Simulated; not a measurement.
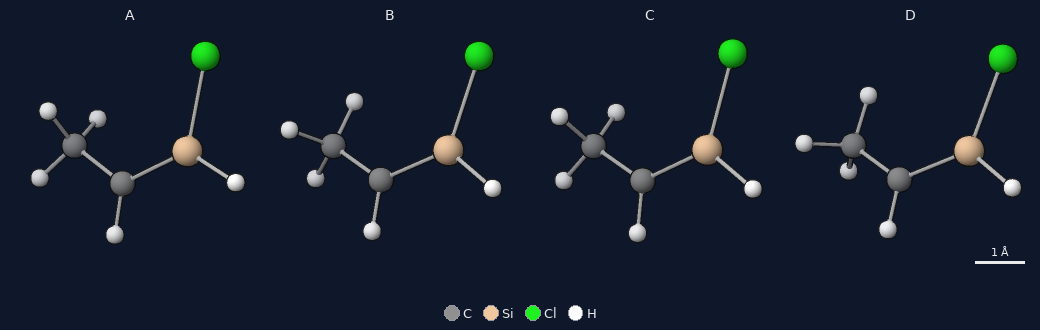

4 geometries from one relaxation of C2H5ClSi, in shuffled order. The picture is a ball-and-stick view, seen from a free direction.

The run was meant to prepare an end point of a later path (torsion) calculation, from a guessed geometry; whether the relaxed structure still is that end point isn't judged here.

The calculation used RKS PBE-D4/def2-SVP. (no spin polarisation; force threshold 0.015 eV/Å; at most 40 steps)

**Order the frames from highest to lowest energy.**

A, C, B, D. They are steps 0, 5, 9, 15, at +20.0 kJ/mol, +7.80 kJ/mol, +4.03 kJ/mol relative to the last. An H atom moves most after the best rigid fit: 0.85 Å. Largest moves by element: H 0.85 Å, Cl 0.57 Å, C 0.16 Å, Si 0.08 Å. Some distances before and after: Cl–Si 2.020 → 2.069 Å, H–Si 1.448 → 1.490 Å, C–Si 1.753 → 1.721 Å, C–H 1.086 → 1.113 Å. Bond angles that change, for instance: C–Si–H 130.5° → 125.4°, Si–C–H 118.7° → 113.7°, Cl–Si–H 107.9° → 112.0°. Among other motions, groups turn about C–C by about 60°. The energy falls by 20.0 kJ/mol in 12 accepted moves (15 points after the start). The largest force component goes from 1.3 to 0.0052 eV/Å. The line search rejected the trial steps at points 6, 11, 14 of the run, counted from 0.

Cost: the PBE-D4/def2-SVP relaxation behind this (9 atoms in its input) took 52 s of wall time on one thread of Arm Neoverse V2, with a peak memory of 0.14 GiB. The command was `dft run input.yaml --threads 1 --pin off --max-ram 2048MiB --backend cpu --events-out ev --progress --plain --runs-dir out`. The host was shared, and the program was a development build.
